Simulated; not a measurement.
**SrMoO3 (Pm-3m): Hubbard U and Hund's J by constrained RPA**

How strongly is the local Coulomb interaction screened in SrMoO3 (Pm-3m)?

Calculated with an electronic-structure code; non-magnetic LDA, then constrained RPA, plane waves, PAW.

**1. The structure**

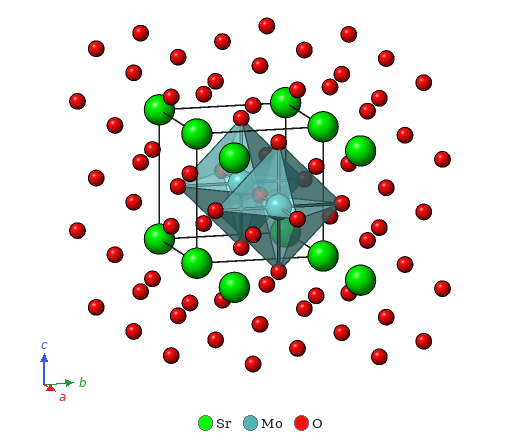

The cell as given, slightly off an axis (strontium green, molybdenum teal, oxygen red). 2×1×1 cells are drawn. Some periodic images of atoms are drawn too.

 The program's search for lower electronic states was switched off, so nothing shows that the state found is the lowest. The default PAW set here is soft_2. Its files were made with PBE.

**2. LDA bands and orbital weights**

This step: DFT, LDA, plane waves, PAW.

Contents of input.yaml:

```yaml
crystal:
  lattice:
    - [0.0, -3.976, 0.0]
    - [0.0, 0.0, 3.976]
    - [-3.976, 0.0, 0.0]
  atoms:
    - { symbol: Sr, position: [0.0, 0.0, 0.0] }
    - { symbol: Mo, position: [0.5, 0.5, 0.5] }
    - { symbol: O, position: [0.5, 0.5, 0.0] }
    - { symbol: O, position: [0.5, 0.0, 0.5] }
    - { symbol: O, position: [0.0, 0.5, 0.5] }
kpoints:
  mp_grid: { grid: [6, 6, 6] }
  band_path:
    path:
      - [[0.0, 0.0, 0.0], [0.0, 0.5, 0.0], [0.5, 0.5, 0.0], [0.0, 0.0, 0.0], [0.5, 0.5, 0.5], [0.0, 0.5, 0.0]]
      - [[0.5, 0.5, 0.5], [0.5, 0.5, 0.0]]
    npoints: 10
hamiltonian:
  xc: lda
scf:
  occupations: { method: gaussian, width: 0.08 }
  n_extra_bands: 19
  max_iter: 150
  lower_state_search: "off"
output:
  eigenvalues: true
  fatbands: true
  write_density: true
  write_potential: true
  elf: true
  volumetric_format: npy
```

Command:

```bash
> dft run input.yaml --threads 16 --pin off --max-ram 27648MiB --backend cpu --events-out ev --progress --plain --runs-dir out
```

Numbers of over 12 decimals in the logs are rounded to 6 here.

Output:

```text
scf.n_extra_bands = 19 over 21 filled bands (N_el = 42.0): the run solves 40 bands
Engine: dft, aarch64-unknown-linux-gnu
Pseudopotentials: kind: paw
Pseudopotential: Sr, paw, valence charge 10, recommended cutoff 420 eV (normal), Sr.paw
Pseudopotential: Mo, paw, valence charge 14, recommended cutoff 420 eV (normal), Mo.paw
Pseudopotential: O, paw, valence charge 6, recommended cutoff 420 eV (normal), O.paw
Functional definition: SPW92
  exchange = slater_x
  correlation = pw_c
Crystal: 5 atoms, lattice volume = 62.855 Å³
Basis set: ecut = 420 eV, 1237 PW (Γ)
Bands: 40, of which v1, the nominal top of the filled ones, is band 21 counted from 1 (20 counted from 0)
Symmetry: 48 space group operations
Space group: Pm-3m (ITA 221), of the structure as read, at distance tolerance 4.0e-5 Å
k-points: 20 of 216
Non-local potential: Sr, projectors of the file, l = 0: 3, l = 1: 2, l = 2: 2
Non-local potential: Mo, projectors of the file, l = 0: 3, l = 1: 2, l = 2: 2, l = 3: 1
Non-local potential: O, projectors of the file, l = 0: 2, l = 1: 2, l = 2: 1
PAW form: soft (Blöchl's): semilocal exchange-correlation on the pseudo side does not see the compensation charge
PAW frozen core: Sr, regenerated for the run's functional, and the local potential with it (the file was generated under x = pbe(κ = 0.804, μ = 0.219515), c = pbe(β = 0.066725))
PAW frozen core: Mo, regenerated for the run's functional, and the local potential with it (the file was generated under x = pbe(κ = 0.804, μ = 0.219515), c = pbe(β = 0.066725))
PAW frozen core: O, regenerated for the run's functional, and the local potential with it (the file was generated under x = pbe(κ = 0.804, μ = 0.219515), c = pbe(β = 0.066725))
PAW one-centre angular grid: Sr, 110 points (default); XC on 64 Gauss nodes
PAW one-centre angular grid: Mo, 590 points (default); XC on 64 Gauss nodes
PAW one-centre angular grid: O, 110 points (default); XC on 64 Gauss nodes
Initial density: superposition of atomic densities (neutral atoms: chi_scale 0, normalization atom), corrected by the library's trained network
Initial wavefunctions: pseudopotential atomic-orbital guess
Functional: x = slater, c = lda
SCF iter   1: F=—  HF=-9958.131426 eV  |F-HF|=—  |Δ(HF+E_count)|=         —  Δρ=1.54e-2  dr2=1.28e-1  ethr=1.77e-3  ⟨swp⟩=8.0  Hψ=4170  notcnv=0  defer=144
preconditioner: auto → Kerker (q_TF=auto, 2.551 Å⁻¹)  [metal: Δε(μ)=0.043 eV  Ē_g=18.705 eV  σ=0.080 eV  W_gap=0.28  n_scr=18 (ndim 8)  ℏωp=26.5 eV  f_vac=0.002  D(μ)=5.29/eV (n_scr^D=80)]
SCF iter   2: F=—  HF=-9958.108365 eV  |F-HF|=—  |Δ(HF+E_count)|=   2.31e-2  Δρ=8.16e-3  dr2=4.24e-2  ethr=3.05e-4  ⟨swp⟩=1.6  Hψ=985  notcnv=0  defer=185
SCF iter   3: F=—  HF=-9958.097511 eV  |F-HF|=—  |Δ(HF+E_count)|=   1.09e-2  Δρ=1.39e-3  dr2=1.04e-3  ethr=1.01e-4  ⟨swp⟩=2.0  Hψ=884  notcnv=0  defer=185
SCF iter   4: F=—  HF=-9958.097238 eV  |F-HF|=—  |Δ(HF+E_count)|=   2.73e-4  Δρ=5.57e-4  dr2=3.63e-4  ethr=2.47e-6  ⟨swp⟩=2.2  Hψ=896  notcnv=0  defer=185
SCF iter   5: F=—  HF=-9958.097129 eV  |F-HF|=—  |Δ(HF+E_count)|=   1.09e-4  Δρ=1.60e-4  dr2=4.69e-5  ethr=8.64e-7  ⟨swp⟩=2.0  Hψ=720  notcnv=0  defer=185
SCF iter   6: F=—  HF=-9958.097106 eV  |F-HF|=—  |Δ(HF+E_count)|=   2.25e-5  Δρ=3.60e-5  dr2=1.06e-6  ethr=1.12e-7  ⟨swp⟩=2.2  Hψ=818  notcnv=0  defer=193
SCF iter   7: F=-9958.097106 eV  HF=-9958.097106 eV  |F-HF|=4.22e-9  |Δ(HF+E_count)|=   2.95e-7  Δρ=5.88e-6  dr2=1.48e-8  ethr=2.38e-10  ⟨swp⟩=10.2  Hψ=4442  notcnv=0
SCF 1 converged in 7 iterations: F = -9958.097106 eV  dr2 = 1.48e-8
  greatest PAW one-centre occupation: 0.999 electrons in one spin orbital (limit 2), on the Mo atom at site 1 (counted from 0), in its partial waves of l = 0
NSCF: frozen V_eff on 62 k-points
SCF converged after 7 iterations
Free energy (F): -9958.097106 eV
Harris-Foulkes:  -9958.097106 eV  (|F-HF|=4.22e-9)
Internal energy: -9958.081959 eV  (E = F + TS)
E sigma→0 (E₀):  -9958.089532 eV
Entropy (-TS):   -0.015147 eV (-3.029 meV/atom)
Fermi energy:    13.628875 eV
--- Per-component energies (eV) ---
  E_band       = -183.557705
  E_kinetic    = 1209.306442
  E_local      = -2663.775455  (includes V_loc(G=0)·N_el)
  E_nonlocal   = 501.838879
  E_hartree    = 869.859485
  E_xc         = -571.912088
  E_vxc        = -670.727303  (∫ρ·V_xc dr)
  E_paw        = -6127.031089  (= ΣΔE_a)
  E_vpaw       = -299.925384  (= ΣTr[D̂ρ^β])
  E_aug_tail   = 0.007559  (compensation charges beyond the density's cutoff)
  E_ewald      = -3177.433408
  E_core_change = 1.057716  (= ΣΔE_core)
  E_smearing   = -0.015147  (= −TS)
  E_closure    = 0.000000  (closes the sum)
  Σ components = -9958.097106   (vs F -9958.097106, Δ=0.00e0)
--- Band table (eV; the first three rows and the last of 20) ---
  k-point 0: bands = [... 17 lower, 9.5897, 9.5897, 9.5897, 11.4880, 11.4880, 11.4880, 15.2609, 15.2609, ... 15 higher]
  k-point 1: bands = [... 17 lower, 8.7946, 9.4552, 9.4552, 11.5363, 12.2876, 12.2876, 15.2663, 15.8603, ... 15 higher]
  k-point 2: bands = [... 17 lower, 8.3741, 9.3439, 9.3439, 11.6373, 13.5665, 13.5665, 15.2732, 16.7441, ... 15 higher]
  k-point 19: bands = [... 17 lower, 10.1050, 10.1050, 10.1050, 15.2626, 15.2626, 15.2626, 16.8677, 16.8677, ... 15 higher]
```

It took 1.7 s on 16 threads of Arm Neoverse N1, shared host; peak memory 0.49 GiB.

The column dr2 measures how far the density is from self-consistency, as an energy; F and HF (Harris–Foulkes) agree once it is small.

The electronic bands at the labelled points (eV, zero at the Fermi level):

```
    point  band 18  band 19  band 20  band 21  band 22  band 23  band 24  band 25
        Γ    -4.04    -4.04    -4.04    -2.14    -2.14    -2.14     1.63     1.63
        X    -5.42    -4.32    -4.32    -1.94     0.55     0.55     1.65     3.64
        M    -5.06    -5.05    -3.60     0.58     0.58     1.33     2.79     4.31
        Γ    -4.04    -4.04    -4.04    -2.14    -2.14    -2.14     1.63     1.63
        R    -3.52    -3.52    -3.52     1.63     1.63     1.63     3.24     3.24
        X    -5.42    -4.32    -4.32    -1.94     0.55     0.55     1.65     3.64
jump to R    -3.52    -3.52    -3.52     1.63     1.63     1.63     3.24     3.24
        M    -5.06    -5.05    -3.60     0.58     0.58     1.33     2.79     4.31
```

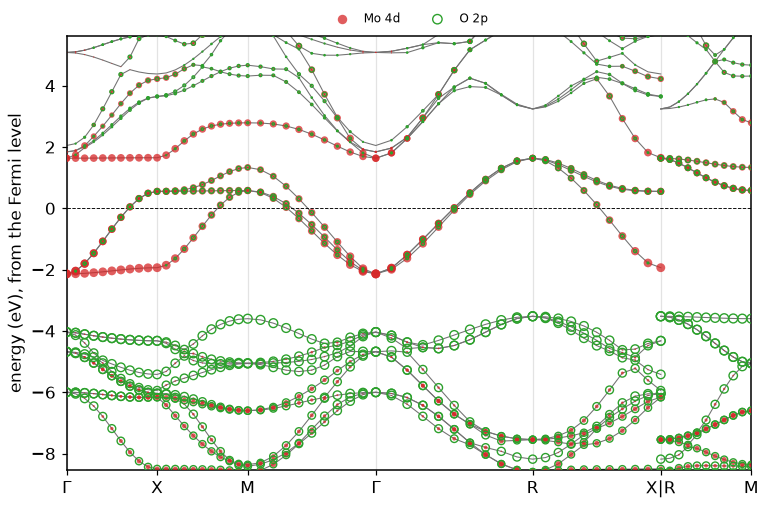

Electronic bands along the path; dots are coloured as in the legend, and their area grows with the weight.

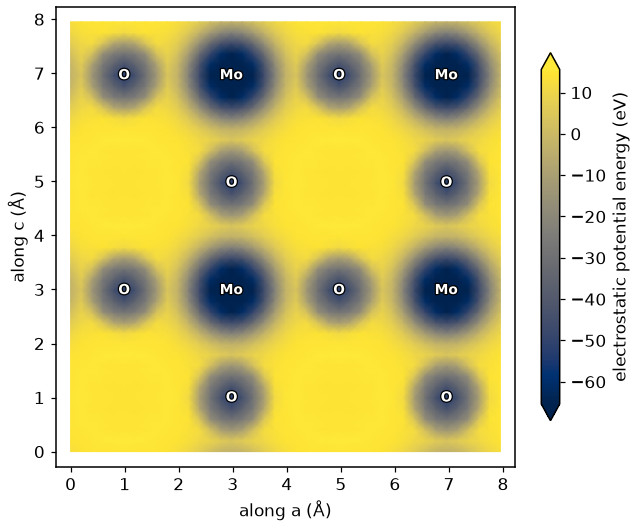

Electrostatic potential energy in the ac plane at fractional y = 0.500, with atoms of Mo and O within 0.2 Å of it. With pseudopotentials it is smooth inside the atoms' cores, unlike the true potential. The map starts off the cell's origin, so that atoms lie inside it.

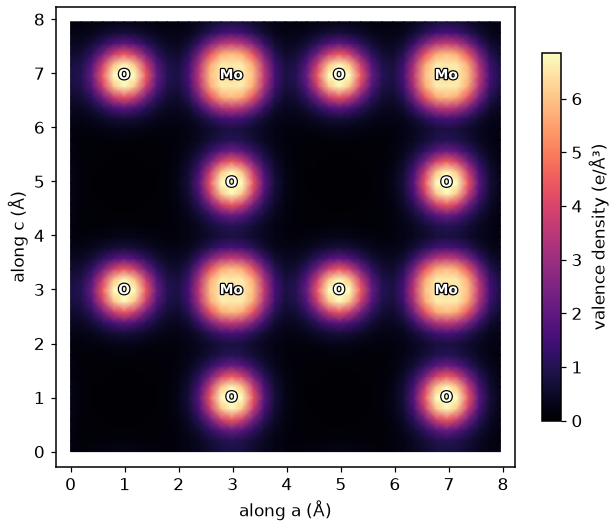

Valence density in the ac plane at fractional y = 0.500, with atoms of Mo and O within 0.2 Å of it. It is the smooth field of the valence electrons, not physical close to the nuclei. The map starts off the cell's origin, so that atoms lie inside it.

**3. Constrained RPA: Mo t2g, bands v1 to c2, 6×6×6 mesh, medium accuracy**

Constrained RPA screens the interaction with every transition except those inside the target bands, which a later many-body model would treat itself.

This step: constrained RPA on LDA, plane waves, PAW.

input.yaml, the sections that differ from step 2:

```yaml
kpoints:
  mp_grid: { grid: [6, 6, 6] }
output:
  crpa:
    kmesh: [6, 6, 6]
    target_bands: [v1, c2]
    projections: [{ species: Mo, l: d, shell: 4, orbitals: [dxz, dyz, dxy] }]
  local_orbitals:
    kmesh: [6, 6, 6]
    orbitals: [{ species: Mo, l: d, shell: 4, orbitals: [dxz, dyz, dxy] }]
    window: { bands: [v1, c2] }
    seedname: lo
# crystal, hamiltonian, scf: as in step 2
```

Output:

```text
[...]
Crystal: 5 atoms, lattice volume = 62.855 Å³
Basis set: ecut = 420 eV, 1237 PW (Γ)
Bands: 40, of which v1, the nominal top of the filled ones, is band 21 counted from 1 (20 counted from 0)
Symmetry: 48 space group operations
[...]
k-points: 20 of 216
[...]
SCF iter   1: F=—  HF=-9958.131426 eV  |F-HF|=—  |Δ(HF+E_count)|=         —  Δρ=1.54e-2  dr2=1.28e-1  ethr=1.77e-3  ⟨swp⟩=8.0  Hψ=4170  notcnv=0  defer=144
[...]
SCF iter   7: F=-9958.097106 eV  HF=-9958.097106 eV  |F-HF|=4.20e-9  |Δ(HF+E_count)|=   2.95e-7  Δρ=5.88e-6  dr2=1.48e-8  ethr=2.38e-10  ⟨swp⟩=10.2  Hψ=4412  notcnv=0
SCF 1 converged in 7 iterations: F = -9958.097106 eV  dr2 = 1.48e-8
[...]
NSCF: frozen V_eff on 23 k-points
[...]
cRPA screening: q 1/216
cRPA screening: q 2/216
cRPA screening: q 8/216 (q-point 3)
cRPA screening: q 14/216 (q-point 4)
cRPA screening: q 17/216 (q-point 8)
cRPA screening: q 29/216 (q-point 9)
cRPA screening: q 53/216 (q-point 10)
cRPA screening: q 65/216 (q-point 15)
cRPA screening: q 77/216 (q-point 16)
cRPA screening: q 89/216 (q-point 22)
cRPA screening: q 92/216 (q-point 44)
cRPA screening: q 100/216 (q-point 45)
cRPA screening: q 124/216 (q-point 46)
cRPA screening: q 136/216 (q-point 51)
cRPA screening: q 160/216 (q-point 52)
cRPA screening: q 184/216 (q-point 58)
cRPA screening: q 190/216 (q-point 87)
cRPA screening: q 198/216 (q-point 88)
cRPA screening: q 210/216 (q-point 94)
cRPA screening: q 216/216 (q-point 130)
SCF converged after 7 iterations
Free energy (F): -9958.097106 eV
[...]
Internal energy: -9958.081959 eV  (E = F + TS)
E sigma→0 (E₀):  -9958.089532 eV
Entropy (-TS):   -0.015147 eV (-3.029 meV/atom)
Fermi energy:    13.628875 eV
[...]
--- Band table (eV; the first three rows and the last of 20) ---
  k-point 0: bands = [... 17 lower, 9.5897, 9.5897, 9.5897, 11.4880, 11.4880, 11.4880, 15.2609, 15.2609, ... 15 higher]
  k-point 1: bands = [... 17 lower, 8.7946, 9.4552, 9.4552, 11.5363, 12.2876, 12.2876, 15.2663, 15.8603, ... 15 higher]
  k-point 2: bands = [... 17 lower, 8.3741, 9.3439, 9.3439, 11.6373, 13.5665, 13.5665, 15.2732, 16.7441, ... 15 higher]
  k-point 19: bands = [... 17 lower, 10.1050, 10.1050, 10.1050, 15.2626, 15.2626, 15.2626, 16.8677, 16.8677, ... 15 higher]
--- cRPA (band scheme, projected local orbitals): target bands 21..23 (1-based), 3 Wannier function(s), 6×6×6 mesh, 46 bands' worth read of 51 solved, ecut_chi 136.0 eV, v(q+G=0) probe_charge, pair densities all_electron ---
  bands read: the sum over 46 bands ends inside a degenerate multiplet in 10 slots, whose members it reads at an even weight; the widest, k=0: bands 45 to 47 (counted from 1) at 2/3 each
  χ-basis size per q: N_G = 208..251
  window electrons = 2.0000, filled by tetrahedron_uncorrected; constrained ε̄⁻¹(q = 0, 0) head = 0.206918; min gauge Gram eig = 0.5937
  Kanamori averages over each shell's own Wannier functions (sites counted from 0, functions from 1):
    Site 1, 4D, 3 of 5 d orbitals (Wannier functions 1, 2, 3; wannier90's mr 2, 3, 5):
      screened: U = 3.0082 eV, U' = 2.4036 eV, J = 0.2897 eV
      screened, to within: U = 3.7e-3 eV, U' = 3.7e-3 eV, J = 4.4e-4 eV
      bare: V = 11.5539 eV, V' = 10.6537 eV, J = 0.4033 eV
  Hermiticity witness max|P − P†| over intra, direct and exchange elements: 7.11e-15 eV (screened), 2.60e-20 eV (bare)
  Reality witness max|Im| over intra, direct and exchange elements: 7.53e-19 eV (screened), 2.92e-19 eV (bare)
```

The job ended after 67 s (16 threads; peak memory 0.99 GiB).

Numbers from this step:

| Item | Value |
| --- | --- |
| U | 3.008 eV |
| U prime (inter-orbital) | 2.404 eV |
| J | 0.2897 eV |
| bare V | 11.55 eV |
| bare J | 0.4033 eV |
| stated bound on U | 0.003608 eV |
| U over bare V | 0.2604 |
| electrons in the window | 2.000 |
| head of the constrained inverse dielectric matrix | 0.2069 |
| least eigenvalue of the projection's overlap | 0.5937 |
| target functions | 3 |
| bands in the sums | 46 |
| r.m.s. miss of the model bands | 0.003815 eV |
| width of the target bands | 3.775 eV |
| weight of the projected orbitals in the window | 0.7203 |

On the Mo t2g shell, screening brings the on-site interaction from 11.6 eV down to U = 3.01 eV.

Kanamori averages over each shell's functions. Crpa shells, by row:

```
site  element  shell  orbitals  U (eV)  U' (eV)  J (eV)  bare V (eV)  bare V' (eV)  bare J (eV)  bound on U (eV)
   2       Mo     4D         3   3.008    2.404  0.2897        11.55         10.65       0.4033         0.003608
```

Density-density elements U_iijj, eV. U matrix, by row:

```
orbital  Mo2 dxz  Mo2 dyz  Mo2 dxy
Mo2 dxz    3.008    2.404    2.404
Mo2 dyz    2.404    3.008    2.404
Mo2 dxy    2.404    2.404    3.008
```

Exchange elements U_ijji, eV. J matrix, by row:

```
orbital  Mo2 dxz  Mo2 dyz  Mo2 dxy
Mo2 dxz        -     0.29     0.29
Mo2 dyz     0.29        -     0.29
Mo2 dxy     0.29     0.29        -
```

Projected local orbitals of the target window. The electronic bands at the labelled points (eV, zero at the Fermi level; # counts the bands kept):

```
    point     #1     #2     #3
        Γ  -2.14  -2.14  -2.14
        X  -1.94   0.55   0.55
        M   0.58   0.58   1.33
        Γ  -2.14  -2.14  -2.14
        R   1.63   1.63   1.63
        X  -1.94   0.55   0.55
jump to R   1.63   1.63   1.63
        M   0.58   0.58   1.33
```

The same for Kohn-Sham, solved directly:

```
point     #1     #2     #3
    Γ  -2.14  -2.14  -2.14
    X  -1.94   0.55   0.55
    M   0.58   0.58   1.33
    Γ  -2.14  -2.14  -2.14
    R   1.63   1.63   1.63
    X  -1.94   0.55   0.55
    R   1.63   1.63   1.63
    M   0.58   0.58   1.33
```

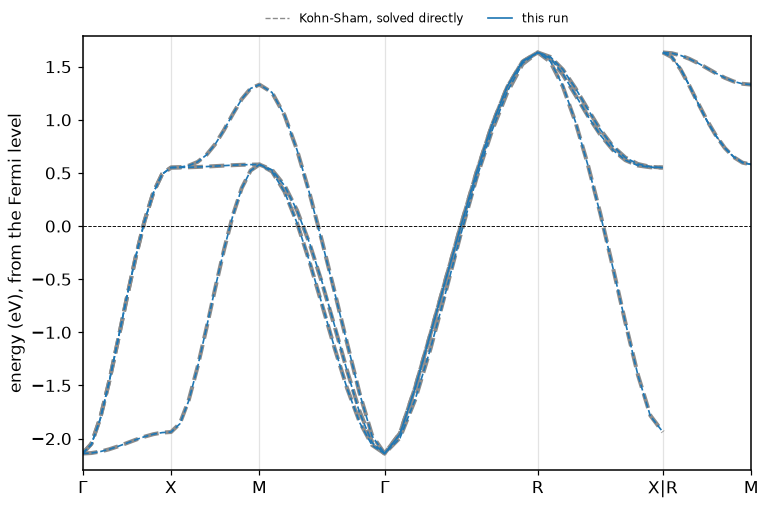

Electronic bands along the path; dashed: Kohn-Sham, solved directly.

Onsite levels, by row:

```
orbital  level less Fermi level (eV)
Mo2 dxz                       0.0946
Mo2 dyz                       0.0946
Mo2 dxy                       0.0946
```

Largest distinct elements between sites. Hoppings, by row:

```
   from       to     cell  distance (Å)   t (eV)
Mo2 dxy  Mo2 dxy    1 0 0         3.976  -0.4058
Mo2 dyz  Mo2 dyz   1 -1 0         5.623  -0.1032
Mo2 dyz  Mo2 dyz    0 0 1         3.976  -0.0443
Mo2 dxy  Mo2 dxy    0 0 2         7.952   0.0201
Mo2 dyz  Mo2 dyz   -1 2 0         8.891  -0.0141
Mo2 dyz  Mo2 dxy   0 -1 1         5.623   0.0113
Mo2 dyz  Mo2 dyz   -2 2 0         11.25   -0.008
Mo2 dxz  Mo2 dxz   -1 1 1         6.887  -0.0062
Mo2 dxz  Mo2 dyz  -1 -1 1         6.887  -0.0054
Mo2 dxy  Mo2 dxy   1 -1 0         5.623   0.0048
Mo2 dxy  Mo2 dxy   -2 1 0         8.891   0.0037
Mo2 dxz  Mo2 dxz   0 0 -3         11.93  -0.0029
```

(Part 1 of 2 ends here.)

[Paths, hosts, dates, memory and timing lines, banners, echoed tables and standing remarks are left out of the program output.]

[Logs are printed without paths, hosts, clocks, repeated set-up lines and the standing remarks that a program may print on its own settings, such as how far it seeks lower states.]

[Runs of the session that timed out or met a known fault of the program may be left out.]

[Hosts, paths, dates, database ids (printed as entryN), source tags and the programs' standing remarks are cut or masked in the printed files.]
